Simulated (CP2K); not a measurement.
# B3LYP/6-31G(d) (spherical functions) run of C2H5BO (SMILES B1CCO1)

What is the vertical singlet–triplet gap of C2H5BO at B3LYP/6-31G* (spherical functions)? 

The calculation is run with CP2K 2026.2.

4 further runs of the same task are left out: 4 set aside as unsound or not needed.

## (1) The molecule

C2H5BO has 9 atoms, charge 0, and is taken as a singlet. SMILES: `B1CCO1`. The shape is that of a PBE0-D4/def2-TZVP optimisation.

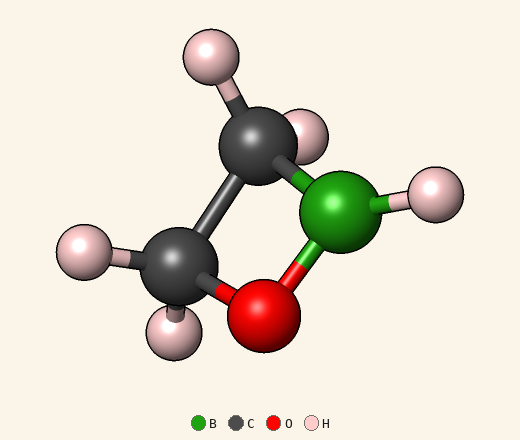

The structure, seen from a chosen angle (boron green, carbon dark grey, oxygen red, hydrogen pink).

## (2) A single-point energy at B3LYP/6-31G(d) (spherical functions)

File qs.inp:

```
&GLOBAL
  PROJECT qs
  RUN_TYPE ENERGY
  PRINT_LEVEL MEDIUM
&END GLOBAL

&FORCE_EVAL
  METHOD QUICKSTEP
  &DFT
    BASIS_SET_FILE_NAME ./6_31gs.basis
    POTENTIAL_FILE_NAME POTENTIAL
    ! Quickstep
    &QS
      METHOD GAPW
      EPS_DEFAULT 1.0E-10
    &END QS
    &MGRID
      CUTOFF 280
      REL_CUTOFF 50
      NGRIDS 4
    &END MGRID
    ! cluster boundary conditions
    &POISSON
      PERIODIC NONE
      POISSON_SOLVER MULTIPOLE
    &END POISSON
    ! SCF settings
    &SCF
      SCF_GUESS ATOMIC
      EPS_SCF 1.0E-06
      MAX_SCF 40
      &OT
        MINIMIZER DIIS
        PRECONDITIONER FULL_ALL
      &END OT
      &OUTER_SCF
        EPS_SCF 1.0E-06
        MAX_SCF 5
      &END OUTER_SCF
    &END SCF
    &XC
      &XC_FUNCTIONAL
        &HYB_GGA_XC_B3LYP
        &END HYB_GGA_XC_B3LYP
      &END XC_FUNCTIONAL
      ! exact exchange
      &HF
        FRACTION 0.2
        &SCREENING
          EPS_SCHWARZ 1.0E-10
        &END SCREENING
        &MEMORY
          MAX_MEMORY 1050
        &END MEMORY
      &END HF
    &END XC
    &PRINT
      &MOMENTS
        PERIODIC F
        REFERENCE COM
        MAX_MOMENT 1
      &END MOMENTS
      &MO_CUBES
        NLUMO 5
        NHOMO -1
        WRITE_CUBE F
      &END MO_CUBES
      &LOWDIN ON
      &END LOWDIN
      &HIRSHFELD OFF
      &END HIRSHFELD
    &END PRINT
  &END DFT
  &SUBSYS
    &CELL
      ABC 9.5 10 10.6
      PERIODIC NONE
    &END CELL
    &COORD
      UNIT bohr
      B     -0.7608037     0.5701304    -2.0446837
      C      0.9562014     1.1659610     0.3231432
      C     -0.1863270    -1.3598469     1.1672838
      O     -1.6720297    -1.6601244    -1.1266547
      H     -1.3171391     1.4603803    -4.0430690
      H      0.4465423     2.7949049     1.4781438
      H      2.9974836     1.1604808     0.0396842
      H     -1.4316565    -1.2874704     2.8104007
      H      1.1349695    -2.9319101     1.3634374
    &END COORD
    &TOPOLOGY
      &CENTER_COORDINATES
      &END CENTER_COORDINATES
    &END TOPOLOGY
    &KIND B
      BASIS_SET 6-31Gs
      POTENTIAL ALL
      LEBEDEV_GRID 194
      RADIAL_GRID 100
    &END KIND
    &KIND C
      BASIS_SET 6-31Gs
      POTENTIAL ALL
      LEBEDEV_GRID 194
      RADIAL_GRID 100
    &END KIND
    &KIND O
      BASIS_SET 6-31Gs
      POTENTIAL ALL
      LEBEDEV_GRID 194
      RADIAL_GRID 100
    &END KIND
    &KIND H
      BASIS_SET 6-31Gs
      POTENTIAL ALL
      LEBEDEV_GRID 194
      RADIAL_GRID 100
    &END KIND
  &END SUBSYS
&END FORCE_EVAL
```

Launch:

```sh
$ OMP_NUM_THREADS=1 cp2k.psmp qs.inp > qs.out
```

What it wrote:

```text
CP2K| version string:                                       CP2K version 2026.2
 CP2K| Input file name                                                    qs.inp

 GLOBAL| Basis set file name                                      ./6_31gs.basis
 GLOBAL| Potential file name                                           POTENTIAL
 GLOBAL| Coordinate file name                                      __STD_INPUT__
 GLOBAL| Method name                                                        CP2K
 GLOBAL| Project name                                                         qs
 GLOBAL| Run type                                                         ENERGY
 GLOBAL| FFT library                                                       FFTW3
 GLOBAL| Diagonalization library                                       ScaLAPACK
 GLOBAL| Global print level                                               MEDIUM
 GLOBAL| Total number of message passing processes                             1
 GLOBAL| Number of threads for this process                                    1
 GLOBAL| CPU model name                                                  UNKNOWN

 CELL| Volume [angstrom^3]:                                          1007.000000
 CELL| Vector a [angstrom]:       9.500     0.000     0.000   |a| =     9.500000
 CELL| Vector b [angstrom]:       0.000    10.000     0.000   |b| =    10.000000
 CELL| Vector c [angstrom]:       0.000     0.000    10.600   |c| =    10.600000
 CELL| Angle (b,c), alpha [degree]:                                    90.000000
 CELL| Angle (a,c), beta  [degree]:                                    90.000000
 CELL| Angle (a,b), gamma [degree]:                                    90.000000
 CELL| Numerically orthorhombic:                                             YES
 CELL| Periodicity                                                          NONE

 GENERATE|  Preliminary Number of Bonds generated:                             0
 GENERATE|  Achieved consistency in connectivity generation.

 PW_GRID| Information for grid number                                          1
 PW_GRID| Cutoff [a.u.]                                                     28.3
 PW_GRID| spherical cutoff:                                                   NO
 PW_GRID|   Bounds   1              0      49                Points:          50
 PW_GRID|   Bounds   2              0      49                Points:          50
 PW_GRID|   Bounds   3              0      49                Points:          50
 PW_GRID| Volume element (a.u.^3)  0.5436E-01     Volume (a.u.^3)      6795.5729
 PW_GRID| Grid span                                                    HALFSPACE

 DFT| Spin restricted Kohn-Sham (RKS) calculation                            RKS
 DFT| Multiplicity                                                             1
 DFT| Number of spin states                                                    1
 DFT| Charge                                                                   0
 DFT| Self-interaction correction (SIC)                                       NO
 DFT| Cutoffs: density                                              1.000000E-10
 DFT|          gradient                                             1.000000E-10
 DFT|          tau                                                  1.000000E-10
 DFT|          cutoff_smoothing_range                               0.000000E+00
 DFT| XC density smoothing                                                  NONE
 DFT| XC derivatives                                                          PW

 FUNCTIONAL| HYB_GGA_XC_B3LYP:
 FUNCTIONAL| {scale=1.000, spin-unpolarized}

[... 261 lines left out ...]
  Step     Update method      Time    Convergence         Total energy    Change
[... 4 lines left out ...]
  Decoupling Energy:                                               0.0002771909
[... 3 lines left out ...]
  Decoupling Energy:                                               0.0004026893
[... 3 lines left out ...]
  Decoupling Energy:                                               0.0002264419
[... 3 lines left out ...]
  Decoupling Energy:                                               0.0001711081
[... 3 lines left out ...]
  Decoupling Energy:                                               0.0001525912
[... 3 lines left out ...]
  Decoupling Energy:                                               0.0001420590
[... 3 lines left out ...]
  Decoupling Energy:                                               0.0001333211
[... 3 lines left out ...]
  Decoupling Energy:                                               0.0001378737
[... 3 lines left out ...]
  Decoupling Energy:                                               0.0001359896
[... 3 lines left out ...]
  Decoupling Energy:                                               0.0001365229
[... 3 lines left out ...]
  Decoupling Energy:                                               0.0001367699
[... 3 lines left out ...]
  Decoupling Energy:                                               0.0001367820
[... 3 lines left out ...]
  Decoupling Energy:                                               0.0001368225
[... 3 lines left out ...]
  Decoupling Energy:                                               0.0001368393
[... 3 lines left out ...]
  Decoupling Energy:                                               0.0001368566
[... 3 lines left out ...]
  Decoupling Energy:                                               0.0001368899
[... 3 lines left out ...]
  Decoupling Energy:                                               0.0001369140
[... 3 lines left out ...]
  Decoupling Energy:                                               0.0001369215
[... 3 lines left out ...]
  Decoupling Energy:                                               0.0001369246
[... 3 lines left out ...]
  Decoupling Energy:                                               0.0001369283
[... 14 lines left out ...]
  Hartree energy:                                              54.82647156870749
[... 1 line left out ...]
  Hartree-Fock Exchange energy:                                -4.86501864904756
[... 6 lines left out ...]
  outer SCF iter =    1 RMS gradient =   0.15E-05 energy =       -179.3022676003
[... 11 lines left out ...]

  Step     Update method      Time    Convergence         Total energy    Change
  ------------------------------------------------------------------------------
  Decoupling Energy:                                               0.0001369301
     1 OT DIIS     0.15E+00    2.1     0.00000365      -179.3022676008 -4.61E-10
  Decoupling Energy:                                               0.0001369232
     2 OT DIIS     0.15E+00    1.0     0.00000174      -179.3022676022 -1.37E-09
  Decoupling Energy:                                               0.0001369295
     3 OT DIIS     0.15E+00    1.0     0.00000097      -179.3022676025 -3.12E-10

  *** SCF run converged in     3 steps ***

  Electronic density on regular grids:        -22.6781698528        7.3218301472
  Core density on regular grids:               30.0000000000        0.0000000000
  Hard and soft densities (Lebedev):          -51.0135340763      -43.6917046342
  Total Rho_soft + Rho1_hard - Rho1_soft      -29.9999992950
  Total charge density (r-space):               0.0000007050
  Total Rho_soft + Rho0_soft (g-space):        -0.0000034254

  Overlap energy of the core charge distribution:               0.00001323021401
  Self energy of the core charge distribution:               -154.44032106912482
  Core Hamiltonian energy:                                    -24.79286684055042
  Hartree energy:                                              54.82645826009805
  Exchange-correlation energy:                                 -8.49313361532418
  Hartree-Fock Exchange energy:                                -4.86501875079141

  GAPW| Exc from hard and soft atomic rho1:                   -12.08953160943482
  GAPW| local Eh = 1 center integrals:                        -29.44786720755445

  Total energy:                                              -179.30226760246808

  outer SCF iter =    2 RMS gradient =   0.97E-06 energy =       -179.3022676025
  outer SCF loop converged in   2 iterations or   43 steps

 !-----------------------------------------------------------------------------!
                     Mulliken Population Analysis

 #  Atom  Element  Kind  Atomic population                           Net charge
       1     B        1          4.647422                              0.352578
       2     C        2          6.474665                             -0.474665
       3     C        2          6.050289                             -0.050289
[... 5 lines of this table left out ...]
       9     H        4          0.849770                              0.150230
 # Total charge                             30.000000                  0.000000

 !-----------------------------------------------------------------------------!

 LOWDIN POPULATION ANALYSIS

 #  Atom  Element  Kind  Atomic population                           Net charge
       1     B        1          5.062098                             -0.062098
       2     C        2          6.329365                             -0.329365
       3     C        2          6.060094                             -0.060094
[... 5 lines of this table left out ...]
       9     H        4          0.876522                              0.123478
 # Total charge                             30.000000                  0.000000

 ELECTRIC/MAGNETIC MOMENTS
  Reference Point [Bohr]              7.88597232      9.13196130     10.26375013
  Charges
    Electronic=    -30.00000000    Core=    30.00000000    Total=     0.00000000
  Dipoles are based on the traditional operator.
  Dipole moment [Debye]
    X=  0.1052482E+01 Y=  0.4642378E+00 Z=  0.1331578E+01  Total=      1.7596405

  Eigenvalues of the occupied subspace spin            1
 ---------------------------------------------
     -19.15503489    -10.23665970    -10.16050168     -6.76001582
      -1.04329816     -0.73772240     -0.63061876     -0.48847762
      -0.48726806     -0.46914019     -0.40225820     -0.37916601
      -0.32420742     -0.31699378     -0.28906799
 Fermi Energy [eV] :   -7.865940

  Using OT eigensolver for additional unoccupied orbitals spin            1
  Lowest Eigenvalues of the unoccupied subspace spin            1
 -----------------------------------------------------
 OT| Eigensolver reached convergence in 299 iterations
       0.00684072      0.09833290      0.10657780      0.12725433
       0.15059704

 HOMO - LUMO gap [eV] :    8.052085

 ENERGY| Total FORCE_EVAL ( QS ) energy [hartree]           -179.302267602468078

 MEMORY| Estimated peak process memory [MiB]                                 588

 -------------------------------------------------------------------------------
 ----                             MULTIGRID INFO                            ----
 -------------------------------------------------------------------------------
 count for grid        1:           8700          cutoff [a.u.]          140.00
 count for grid        2:           1336          cutoff [a.u.]           46.67
 count for grid        3:            358          cutoff [a.u.]           15.56
 count for grid        4:             20          cutoff [a.u.]            5.19
 total gridlevel count  :          10414

 -------------------------------------------------------------------------------
 -                                                                             -
 -                                T I M I N G                                  -
 -                                                                             -
 -------------------------------------------------------------------------------
 SUBROUTINE                       CALLS  ASD         SELF TIME        TOTAL TIME
                                MAXIMUM       AVERAGE  MAXIMUM  AVERAGE  MAXIMUM
 CP2K                                 1  1.0    0.015    0.015   47.497   47.497
 qs_energies                          1  2.0    0.000    0.000   47.226   47.226
 scf_env_do_scf                       1  3.0    0.000    0.000   46.196   46.196
 qs_ks_update_qs_env                 45  5.0    0.000    0.000   42.851   42.851
 rebuild_ks_matrix                   43  6.0    0.000    0.000   42.849   42.849
 qs_ks_build_kohn_sham_matrix        43  7.0    0.006    0.006   42.849   42.849
 scf_env_do_scf_inner_loop           43  4.0    0.003    0.003   42.404   42.404
 qs_vxc_create                       43  8.0    0.001    0.001   23.181   23.181
 xc_vxc_pw_create                    43  9.0    0.225    0.225   23.180   23.180
 xc_functional_eval                 817 10.1    0.004    0.004   20.564   20.564
 libxc_lda_eval                     817 11.1   20.549   20.549   20.560   20.560
 xc_rho_set_and_dset_create          43 10.0    0.143    0.143   17.529   17.529
 fft_wrap_pw1pw2                    779 10.3    0.011    0.011   13.345   13.345
 fft_wrap_pw1pw2_140                518 11.7    0.117    0.117   12.962   12.962
 calculate_vxc_atom                  43  8.0    0.886    0.886   10.301   10.301
 -------------------------------------------------------------------------------

 -------------------------------------------------------------------------------
```

It took 48 s on 1 thread of Arm Neoverse V2, shared host; peak memory 0.57 GiB.

[end of part 1 of 2]
